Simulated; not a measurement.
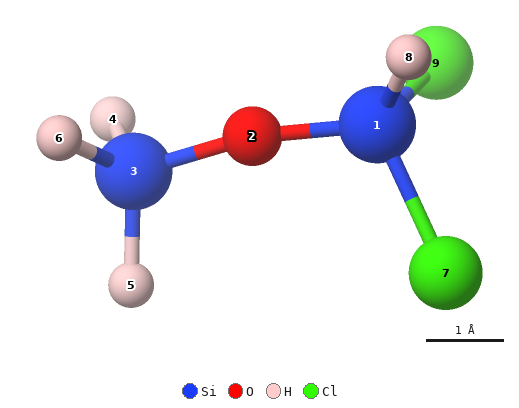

*The starting structure (ball-and-stick view, seen at a tilt; atoms are numbered from 1 in the order of the input).*

Bond lengths as drawn: Cl–Si 2.16 Å, H–Si 1.49 to 1.50 Å and O–Si 1.65 to 1.71 Å.

# Molecular dynamics of Si2H4Cl2O (part 1 of 3)

Si2H4Cl2O, computed with RKS PBE0-D4/6-31G.

It belongs to a series of runs on one base structure; here: dynamics from the start. Figures and captions count atoms from 1; the log counts them from 0 in places.

**The input**
```yaml
crystal:
  periodic: [false, false, false]
  atoms:
    - { symbol: Si, position_ang: [-0.087014, 0.042696, -0.214617] }
    - { symbol: O, position_ang: [-0.835388, 0.06186, 1.254157] }
    - { symbol: Si, position_ang: [-1.399681, -0.423131, 2.797695] }
    - { symbol: H, position_ang: [-2.434231, -1.492716, 2.613412] }
    - { symbol: H, position_ang: [-0.24139, -0.941269, 3.597059] }
    - { symbol: H, position_ang: [-1.995034, 0.787814, 3.446912] }
    - { symbol: Cl, position_ang: [2.039832, -0.239329, 0.053289] }
    - { symbol: H, position_ang: [-0.312099, 1.29904, -0.975895] }
    - { symbol: Cl, position_ang: [-0.820295, -1.622365, -1.383814] }
basis:
  gaussian: { orbitals: "6-31G" }
hamiltonian:
  xc: pbe0
  dispersion: d4
md:
  timestep: 0.5
  n_steps: 500
  ensemble: nvt_nose_hoover
  temperature: 300.0
  initial_velocities: maxwell_boltzmann
  seed: 378344
```

Run on 1 thread of Arm Neoverse V1, 24 GiB of memory available, shared host.

Launched with:
```bash
dft run input.yaml --threads 1 --pin off --max-ram 2048MiB --backend cpu --events-out ev --progress --plain --runs-dir out
```

**What the program printed**
```
Engine: dft, aarch64-unknown-linux-gnu
Functional definition: PBE0
  parameter a = 0.25
  parameter kappa = 0.804
  parameter beta = 0.06672455060314922
  exchange = (1 - a)*pbe_x(kappa = kappa, mu = beta*pi^2/3) + a*exact_x
  correlation = pbe_c(beta = beta)
821 factors; integrals over basis functions are off by at most 1.6e-4 eV
mean field evaluation 1: about -42889.3356 eV, gradient 4.9e1 eV
mean field evaluation 2: about -42877.0698 eV, gradient 9.4e1 eV
mean field evaluation 4: about -42893.9561 eV, gradient 3.7e0 eV
mean field evaluation 8: about -42894.0674 eV, gradient 6.9e-2 eV
mean field -42894.06739716 eV, -1576.3279022024 hartree, gradient 4.2e-5 eV, S^2 0.000000; 0 other end points of the search recorded, 0 dependent functions left out
the calculation of the forces begins
reference -42894.06742803 eV, -1576.3279033368 hartree; 37, 37 occupied and 32, 32 virtual orbitals, 821 factors
md step     0: t =     0.00 fs  T =   300.0 K  F+E_penalty+E_count = -42894.29857598 eV  E_kin = 0.271446 eV  conserved = -42894.02712999 eV  (24 SCF iters)
these checks for a lower state are left out or cut short: starts, cluster_reference, orbital_swaps, neighbouring_geometries, increment
821 factors; integrals over basis functions are off by at most 1.6e-4 eV
mean field evaluation 16: about -42893.9952 eV, gradient 4.7e-1 eV
mean field -42894.06471749 eV, -1576.3278037265 hartree, gradient 1.7e-5 eV, S^2 0.000000; 0 other end points of the search recorded, 0 dependent functions left out
the calculation of the forces begins
reference -42894.06474840 eV, -1576.3278048623 hartree; 37, 37 occupied and 32, 32 virtual orbitals, 821 factors
md step     1: t =     0.50 fs  T =   296.8 K  F+E_penalty+E_count = -42894.29563875 eV  E_kin = 0.268520 eV  conserved = -42894.02711864 eV  (23 SCF iters)
[... from here on the SCF iterations and repeated set-up lines of each step are left out, up to the last step ...]
md step     2: t =     1.00 fs  T =   287.5 K  F+E_penalty+E_count = -42894.28716775 eV  E_kin = 0.260121 eV  conserved = -42894.02704675 eV  (24 SCF iters)
md step     3: t =     1.50 fs  T =   273.5 K  F+E_penalty+E_count = -42894.27436262 eV  E_kin = 0.247441 eV  conserved = -42894.02692287 eV  (24 SCF iters)
md step     4: t =     2.00 fs  T =   256.9 K  F+E_penalty+E_count = -42894.25922783 eV  E_kin = 0.232462 eV  conserved = -42894.02676860 eV  (23 SCF iters)
md step     5: t =     2.50 fs  T =   240.5 K  F+E_penalty+E_count = -42894.24421694 eV  E_kin = 0.217605 eV  conserved = -42894.02661836 eV  (23 SCF iters)
md step     6: t =     3.00 fs  T =   226.8 K  F+E_penalty+E_count = -42894.23170082 eV  E_kin = 0.205203 eV  conserved = -42894.02650887 eV  (23 SCF iters)
md step     7: t =     3.50 fs  T =   217.7 K  F+E_penalty+E_count = -42894.22340075 eV  E_kin = 0.196952 eV  conserved = -42894.02646749 eV  (23 SCF iters)
md step     8: t =     4.00 fs  T =   213.8 K  F+E_penalty+E_count = -42894.21996385 eV  E_kin = 0.193488 eV  conserved = -42894.02650384 eV  (24 SCF iters)
md step     9: t =     4.50 fs  T =   214.7 K  F+E_penalty+E_count = -42894.22082366 eV  E_kin = 0.194260 eV  conserved = -42894.02660472 eV  (23 SCF iters)
md step    10: t =     5.00 fs  T =   218.5 K  F+E_penalty+E_count = -42894.22439846 eV  E_kin = 0.197714 eV  conserved = -42894.02674015 eV  (24 SCF iters)
md step    11: t =     5.50 fs  T =   223.0 K  F+E_penalty+E_count = -42894.22854626 eV  E_kin = 0.201746 eV  conserved = -42894.02687462 eV  (23 SCF iters)
md step    12: t =     6.00 fs  T =   225.7 K  F+E_penalty+E_count = -42894.23111410 eV  E_kin = 0.204233 eV  conserved = -42894.02697727 eV  (24 SCF iters)
md step    13: t =     6.50 fs  T =   224.9 K  F+E_penalty+E_count = -42894.23041820 eV  E_kin = 0.203507 eV  conserved = -42894.02703059 eV  (24 SCF iters)
md step    14: t =     7.00 fs  T =   219.6 K  F+E_penalty+E_count = -42894.22553845 eV  E_kin = 0.198655 eV  conserved = -42894.02702952 eV  (23 SCF iters)
md step    15: t =     7.50 fs  T =   209.5 K  F+E_penalty+E_count = -42894.21640685 eV  E_kin = 0.189600 eV  conserved = -42894.02698058 eV  (23 SCF iters)
md step    16: t =     8.00 fs  T =   195.6 K  F+E_penalty+E_count = -42894.20371838 eV  E_kin = 0.177024 eV  conserved = -42894.02689734 eV  (23 SCF iters)
md step    17: t =     8.50 fs  T =   179.2 K  F+E_penalty+E_count = -42894.18873054 eV  E_kin = 0.162168 eV  conserved = -42894.02679566 eV  (23 SCF iters)
md step    18: t =     9.00 fs  T =   162.0 K  F+E_penalty+E_count = -42894.17301684 eV  E_kin = 0.146590 eV  conserved = -42894.02669060 eV  (23 SCF iters)
md step    19: t =     9.50 fs  T =   145.8 K  F+E_penalty+E_count = -42894.15822196 eV  E_kin = 0.131921 eV  conserved = -42894.02659510 eV  (22 SCF iters)
md step    20: t =    10.00 fs  T =   132.2 K  F+E_penalty+E_count = -42894.14584705 eV  E_kin = 0.119651 eV  conserved = -42894.02652063 eV  (27 SCF iters)
md step    21: t =    10.50 fs  T =   122.6 K  F+E_penalty+E_count = -42894.13707255 eV  E_kin = 0.110955 eV  conserved = -42894.02647416 eV  (23 SCF iters)
md step    22: t =    11.00 fs  T =   117.8 K  F+E_penalty+E_count = -42894.13263301 eV  E_kin = 0.106561 eV  conserved = -42894.02646119 eV  (22 SCF iters)
md step    23: t =    11.50 fs  T =   117.9 K  F+E_penalty+E_count = -42894.13273502 eV  E_kin = 0.106676 eV  conserved = -42894.02648359 eV  (23 SCF iters)
md step    24: t =    12.00 fs  T =   122.6 K  F+E_penalty+E_count = -42894.13702768 eV  E_kin = 0.110953 eV  conserved = -42894.02653912 eV  (23 SCF iters)
md step    25: t =    12.50 fs  T =   131.0 K  F+E_penalty+E_count = -42894.14462988 eV  E_kin = 0.118516 eV  conserved = -42894.02662317 eV  (22 SCF iters)
md step    26: t =    13.00 fs  T =   141.5 K  F+E_penalty+E_count = -42894.15421333 eV  E_kin = 0.128048 eV  conserved = -42894.02672671 eV  (24 SCF iters)
md step    27: t =    13.50 fs  T =   152.4 K  F+E_penalty+E_count = -42894.16415099 eV  E_kin = 0.137935 eV  conserved = -42894.02683708 eV  (23 SCF iters)
md step    28: t =    14.00 fs  T =   161.9 K  F+E_penalty+E_count = -42894.17272581 eV  E_kin = 0.146477 eV  conserved = -42894.02693791 eV  (23 SCF iters)
md step    29: t =    14.50 fs  T =   168.1 K  F+E_penalty+E_count = -42894.17839145 eV  E_kin = 0.152143 eV  conserved = -42894.02701110 eV  (23 SCF iters)
md step    30: t =    15.00 fs  T =   170.0 K  F+E_penalty+E_count = -42894.18005615 eV  E_kin = 0.153859 eV  conserved = -42894.02703964 eV  (24 SCF iters)
md step    31: t =    15.50 fs  T =   167.2 K  F+E_penalty+E_count = -42894.17734247 eV  E_kin = 0.151255 eV  conserved = -42894.02701223 eV  (23 SCF iters)
md step    32: t =    16.00 fs  T =   160.1 K  F+E_penalty+E_count = -42894.17075418 eV  E_kin = 0.144835 eV  conserved = -42894.02692827 eV  (23 SCF iters)
md step    33: t =    16.50 fs  T =   150.3 K  F+E_penalty+E_count = -42894.16167624 eV  E_kin = 0.135967 eV  conserved = -42894.02680069 eV  (23 SCF iters)
md step    34: t =    17.00 fs  T =   140.0 K  F+E_penalty+E_count = -42894.15215847 eV  E_kin = 0.126674 eV  conserved = -42894.02665599 eV  (23 SCF iters)
md step    35: t =    17.50 fs  T =   131.8 K  F+E_penalty+E_count = -42894.14449026 eV  E_kin = 0.119211 eV  conserved = -42894.02653005 eV  (24 SCF iters)
md step    36: t =    18.00 fs  T =   127.7 K  F+E_penalty+E_count = -42894.14064960 eV  E_kin = 0.115522 eV  conserved = -42894.02645652 eV  (23 SCF iters)
md step    37: t =    18.50 fs  T =   129.0 K  F+E_penalty+E_count = -42894.14178788 eV  E_kin = 0.116743 eV  conserved = -42894.02645549 eV  (23 SCF iters)
md step    38: t =    19.00 fs  T =   135.8 K  F+E_penalty+E_count = -42894.14792065 eV  E_kin = 0.122891 eV  conserved = -42894.02652690 eV  (24 SCF iters)
md step    39: t =    19.50 fs  T =   146.9 K  F+E_penalty+E_count = -42894.15793005 eV  E_kin = 0.132874 eV  conserved = -42894.02665012 eV  (23 SCF iters)
md step    40: t =    20.00 fs  T =   160.0 K  F+E_penalty+E_count = -42894.16987516 eV  E_kin = 0.144785 eV  conserved = -42894.02679270 eV  (23 SCF iters)
md step    41: t =    20.50 fs  T =   172.8 K  F+E_penalty+E_count = -42894.18148993 eV  E_kin = 0.156393 eV  conserved = -42894.02692084 eV  (23 SCF iters)
md step    42: t =    21.00 fs  T =   183.1 K  F+E_penalty+E_count = -42894.19070521 eV  E_kin = 0.165653 eV  conserved = -42894.02700991 eV  (24 SCF iters)
md step    43: t =    21.50 fs  T =   189.1 K  F+E_penalty+E_count = -42894.19604779 eV  E_kin = 0.171101 eV  conserved = -42894.02704703 eV  (23 SCF iters)
md step    44: t =    22.00 fs  T =   190.2 K  F+E_penalty+E_count = -42894.19685013 eV  E_kin = 0.172067 eV  conserved = -42894.02703216 eV  (27 SCF iters)
md step    45: t =    22.50 fs  T =   186.4 K  F+E_penalty+E_count = -42894.19326553 eV  E_kin = 0.168692 eV  conserved = -42894.02697443 eV  (24 SCF iters)
md step    46: t =    23.00 fs  T =   178.8 K  F+E_penalty+E_count = -42894.18613832 eV  E_kin = 0.161801 eV  conserved = -42894.02688769 eV  (24 SCF iters)
md step    47: t =    23.50 fs  T =   168.8 K  F+E_penalty+E_count = -42894.17679238 eV  E_kin = 0.152702 eV  conserved = -42894.02678697 eV  (23 SCF iters)
md step    48: t =    24.00 fs  T =   158.0 K  F+E_penalty+E_count = -42894.16679303 eV  E_kin = 0.142944 eV  conserved = -42894.02668658 eV  (24 SCF iters)
md step    49: t =    24.50 fs  T =   148.2 K  F+E_penalty+E_count = -42894.15771878 eV  E_kin = 0.134093 eV  conserved = -42894.02659856 eV  (23 SCF iters)
md step    50: t =    25.00 fs  T =   141.0 K  F+E_penalty+E_count = -42894.15096330 eV  E_kin = 0.127535 eV  conserved = -42894.02653192 eV  (23 SCF iters)
md step    51: t =    25.50 fs  T =   137.4 K  F+E_penalty+E_count = -42894.14757916 eV  E_kin = 0.124318 eV  conserved = -42894.02649480 eV  (23 SCF iters)
md step    52: t =    26.00 fs  T =   138.2 K  F+E_penalty+E_count = -42894.14815841 eV  E_kin = 0.125033 eV  conserved = -42894.02649090 eV  (23 SCF iters)
md step    53: t =    26.50 fs  T =   143.4 K  F+E_penalty+E_count = -42894.15276474 eV  E_kin = 0.129746 eV  conserved = -42894.02652196 eV  (24 SCF iters)
md step    54: t =    27.00 fs  T =   152.5 K  F+E_penalty+E_count = -42894.16091047 eV  E_kin = 0.137978 eV  conserved = -42894.02658518 eV  (24 SCF iters)
md step    55: t =    27.50 fs  T =   164.4 K  F+E_penalty+E_count = -42894.17159352 eV  E_kin = 0.148735 eV  conserved = -42894.02667534 eV  (24 SCF iters)
md step    56: t =    28.00 fs  T =   177.5 K  F+E_penalty+E_count = -42894.18339189 eV  E_kin = 0.160606 eV  conserved = -42894.02678262 eV  (23 SCF iters)
md step    57: t =    28.50 fs  T =   190.0 K  F+E_penalty+E_count = -42894.19462631 eV  E_kin = 0.171927 eV  conserved = -42894.02689317 eV  (23 SCF iters)
md step    58: t =    29.00 fs  T =   200.0 K  F+E_penalty+E_count = -42894.20358673 eV  E_kin = 0.181004 eV  conserved = -42894.02698946 eV  (23 SCF iters)
md step    59: t =    29.50 fs  T =   206.0 K  F+E_penalty+E_count = -42894.20880972 eV  E_kin = 0.186389 eV  conserved = -42894.02705235 eV  (23 SCF iters)
md step    60: t =    30.00 fs  T =   206.9 K  F+E_penalty+E_count = -42894.20937442 eV  E_kin = 0.187172 eV  conserved = -42894.02706575 eV  (23 SCF iters)
md step    61: t =    30.50 fs  T =   202.5 K  F+E_penalty+E_count = -42894.20515508 eV  E_kin = 0.183233 eV  conserved = -42894.02701919 eV  (23 SCF iters)
md step    62: t =    31.00 fs  T =   193.8 K  F+E_penalty+E_count = -42894.19696328 eV  E_kin = 0.175373 eV  conserved = -42894.02691592 eV  (23 SCF iters)
md step    63: t =    31.50 fs  T =   182.7 K  F+E_penalty+E_count = -42894.18649171 eV  E_kin = 0.165266 eV  conserved = -42894.02677290 eV  (24 SCF iters)
md step    64: t =    32.00 fs  T =   171.5 K  F+E_penalty+E_count = -42894.17602921 eV  E_kin = 0.155165 eV  conserved = -42894.02662206 eV  (23 SCF iters)
md step    65: t =    32.50 fs  T =   162.9 K  F+E_penalty+E_count = -42894.16796466 eV  E_kin = 0.147425 eV  conserved = -42894.02650121 eV  (22 SCF iters)
md step    66: t =    33.00 fs  T =   159.1 K  F+E_penalty+E_count = -42894.16420256 eV  E_kin = 0.143920 eV  conserved = -42894.02644324 eV  (23 SCF iters)
md step    67: t =    33.50 fs  T =   160.9 K  F+E_penalty+E_count = -42894.16566285 eV  E_kin = 0.145562 eV  conserved = -42894.02646283 eV  (23 SCF iters)
md step    68: t =    34.00 fs  T =   168.1 K  F+E_penalty+E_count = -42894.17204284 eV  E_kin = 0.152062 eV  conserved = -42894.02655392 eV  (26 SCF iters)
md step    69: t =    34.50 fs  T =   179.1 K  F+E_penalty+E_count = -42894.18191392 eV  E_kin = 0.162022 eV  conserved = -42894.02669057 eV  (24 SCF iters)
md step    70: t =    35.00 fs  T =   191.6 K  F+E_penalty+E_count = -42894.19311566 eV  E_kin = 0.173323 eV  conserved = -42894.02683758 eV  (23 SCF iters)
md step    71: t =    35.50 fs  T =   203.0 K  F+E_penalty+E_count = -42894.20329740 eV  E_kin = 0.183645 eV  conserved = -42894.02696160 eV  (23 SCF iters)
md step    72: t =    36.00 fs  T =   211.1 K  F+E_penalty+E_count = -42894.21043597 eV  E_kin = 0.190986 eV  conserved = -42894.02704079 eV  (23 SCF iters)
md step    73: t =    36.50 fs  T =   214.4 K  F+E_penalty+E_count = -42894.21319540 eV  E_kin = 0.194013 eV  conserved = -42894.02706579 eV  (23 SCF iters)
md step    74: t =    37.00 fs  T =   212.4 K  F+E_penalty+E_count = -42894.21108526 eV  E_kin = 0.192226 eV  conserved = -42894.02703942 eV  (23 SCF iters)
md step    75: t =    37.50 fs  T =   205.5 K  F+E_penalty+E_count = -42894.20443169 eV  E_kin = 0.185934 eV  conserved = -42894.02697265 eV  (23 SCF iters)
md step    76: t =    38.00 fs  T =   194.6 K  F+E_penalty+E_count = -42894.19421928 eV  E_kin = 0.176099 eV  conserved = -42894.02687957 eV  (23 SCF iters)
md step    77: t =    38.50 fs  T =   181.4 K  F+E_penalty+E_count = -42894.18186990 eV  E_kin = 0.164125 eV  conserved = -42894.02677545 eV  (24 SCF iters)
md step    78: t =    39.00 fs  T =   167.6 K  F+E_penalty+E_count = -42894.16900456 eV  E_kin = 0.151616 eV  conserved = -42894.02667383 eV  (23 SCF iters)
md step    79: t =    39.50 fs  T =   154.9 K  F+E_penalty+E_count = -42894.15722312 eV  E_kin = 0.140161 eV  conserved = -42894.02658618 eV  (24 SCF iters)
md step    80: t =    40.00 fs  T =   144.9 K  F+E_penalty+E_count = -42894.14791460 eV  E_kin = 0.131144 eV  conserved = -42894.02652125 eV  (23 SCF iters)
md step    81: t =    40.50 fs  T =   138.8 K  F+E_penalty+E_count = -42894.14210683 eV  E_kin = 0.125589 eV  conserved = -42894.02648661 eV  (23 SCF iters)
md step    82: t =    41.00 fs  T =   137.1 K  F+E_penalty+E_count = -42894.14035224 eV  E_kin = 0.124050 eV  conserved = -42894.02648598 eV  (22 SCF iters)
md step    83: t =    41.50 fs  T =   139.9 K  F+E_penalty+E_count = -42894.14266203 eV  E_kin = 0.126545 eV  conserved = -42894.02652092 eV  (22 SCF iters)
md step    84: t =    42.00 fs  T =   146.5 K  F+E_penalty+E_count = -42894.14848598 eV  E_kin = 0.132533 eV  conserved = -42894.02658837 eV  (22 SCF iters)
md step    85: t =    42.50 fs  T =   155.8 K  F+E_penalty+E_count = -42894.15675454 eV  E_kin = 0.140955 eV  conserved = -42894.02668242 eV  (24 SCF iters)
md step    86: t =    43.00 fs  T =   166.2 K  F+E_penalty+E_count = -42894.16598318 eV  E_kin = 0.150342 eV  conserved = -42894.02679230 eV  (23 SCF iters)
md step    87: t =    43.50 fs  T =   175.7 K  F+E_penalty+E_count = -42894.17445032 eV  E_kin = 0.158988 eV  conserved = -42894.02690259 eV  (23 SCF iters)
md step    88: t =    44.00 fs  T =   182.6 K  F+E_penalty+E_count = -42894.18044441 eV  E_kin = 0.165197 eV  conserved = -42894.02699461 eV  (23 SCF iters)
md step    89: t =    44.50 fs  T =   185.2 K  F+E_penalty+E_count = -42894.18256057 eV  E_kin = 0.167577 eV  conserved = -42894.02704864 eV  (24 SCF iters)
md step    90: t =    45.00 fs  T =   182.7 K  F+E_penalty+E_count = -42894.18000647 eV  E_kin = 0.165346 eV  conserved = -42894.02704835 eV  (24 SCF iters)
md step    91: t =    45.50 fs  T =   175.2 K  F+E_penalty+E_count = -42894.17284982 eV  E_kin = 0.158569 eV  conserved = -42894.02698603 eV  (26 SCF iters)
md step    92: t =    46.00 fs  T =   163.9 K  F+E_penalty+E_count = -42894.16212645 eV  E_kin = 0.148268 eV  conserved = -42894.02686826 eV  (23 SCF iters)
md step    93: t =    46.50 fs  T =   150.6 K  F+E_penalty+E_count = -42894.14973120 eV  E_kin = 0.136311 eV  conserved = -42894.02671622 eV  (23 SCF iters)
md step    94: t =    47.00 fs  T =   138.2 K  F+E_penalty+E_count = -42894.13807096 eV  E_kin = 0.125068 eV  conserved = -42894.02656505 eV  (23 SCF iters)
md step    95: t =    47.50 fs  T =   129.2 K  F+E_penalty+E_count = -42894.12952388 eV  E_kin = 0.116884 eV  conserved = -42894.02645279 eV  (23 SCF iters)
md step    96: t =    48.00 fs  T =   125.4 K  F+E_penalty+E_count = -42894.12585275 eV  E_kin = 0.113500 eV  conserved = -42894.02640852 eV  (24 SCF iters)
md step    97: t =    48.50 fs  T =   127.8 K  F+E_penalty+E_count = -42894.12775654 eV  E_kin = 0.115614 eV  conserved = -42894.02644238 eV  (23 SCF iters)
md step    98: t =    49.00 fs  T =   135.6 K  F+E_penalty+E_count = -42894.13471280 eV  E_kin = 0.122729 eV  conserved = -42894.02654211 eV  (23 SCF iters)
md step    99: t =    49.50 fs  T =   147.3 K  F+E_penalty+E_count = -42894.14515852 eV  E_kin = 0.133320 eV  conserved = -42894.02667880 eV  (23 SCF iters)
md step   100: t =    50.00 fs  T =   160.5 K  F+E_penalty+E_count = -42894.15692824 eV  E_kin = 0.145261 eV  conserved = -42894.02681758 eV  (23 SCF iters)
md step   101: t =    50.50 fs  T =   172.8 K  F+E_penalty+E_count = -42894.16778911 eV  E_kin = 0.156352 eV  conserved = -42894.02692866 eV  (23 SCF iters)
md step   102: t =    51.00 fs  T =   182.1 K  F+E_penalty+E_count = -42894.17590956 eV  E_kin = 0.164773 eV  conserved = -42894.02699431 eV  (23 SCF iters)
md step   103: t =    51.50 fs  T =   187.2 K  F+E_penalty+E_count = -42894.18015632 eV  E_kin = 0.169391 eV  conserved = -42894.02700884 eV  (23 SCF iters)
md step   104: t =    52.00 fs  T =   187.7 K  F+E_penalty+E_count = -42894.18019796 eV  E_kin = 0.169860 eV  conserved = -42894.02697690 eV  (23 SCF iters)
md step   105: t =    52.50 fs  T =   184.1 K  F+E_penalty+E_count = -42894.17644503 eV  E_kin = 0.166570 eV  conserved = -42894.02690983 eV  (23 SCF iters)
md step   106: t =    53.00 fs  T =   177.4 K  F+E_penalty+E_count = -42894.16988490 eV  E_kin = 0.160487 eV  conserved = -42894.02682138 eV  (23 SCF iters)
md step   107: t =    53.50 fs  T =   169.0 K  F+E_penalty+E_count = -42894.16186951 eV  E_kin = 0.152944 eV  conserved = -42894.02672518 eV  (23 SCF iters)
md step   108: t =    54.00 fs  T =   160.7 K  F+E_penalty+E_count = -42894.15389679 eV  E_kin = 0.145425 eV  conserved = -42894.02663367 eV  (23 SCF iters)
md step   109: t =    54.50 fs  T =   154.0 K  F+E_penalty+E_count = -42894.14740847 eV  E_kin = 0.139363 eV  conserved = -42894.02655678 eV  (23 SCF iters)
md step   110: t =    55.00 fs  T =   150.3 K  F+E_penalty+E_count = -42894.14361864 eV  E_kin = 0.135969 eV  conserved = -42894.02650343 eV  (23 SCF iters)
md step   111: t =    55.50 fs  T =   150.4 K  F+E_penalty+E_count = -42894.14337274 eV  E_kin = 0.136089 eV  conserved = -42894.02648010 eV  (23 SCF iters)
```

Cost: the PBE0-D4/6-31G dynamics run behind this (9 atoms in its input) took 37 min of wall time on one thread of Arm Neoverse V1. The machine was shared, so the time is rough. The program was a development build.
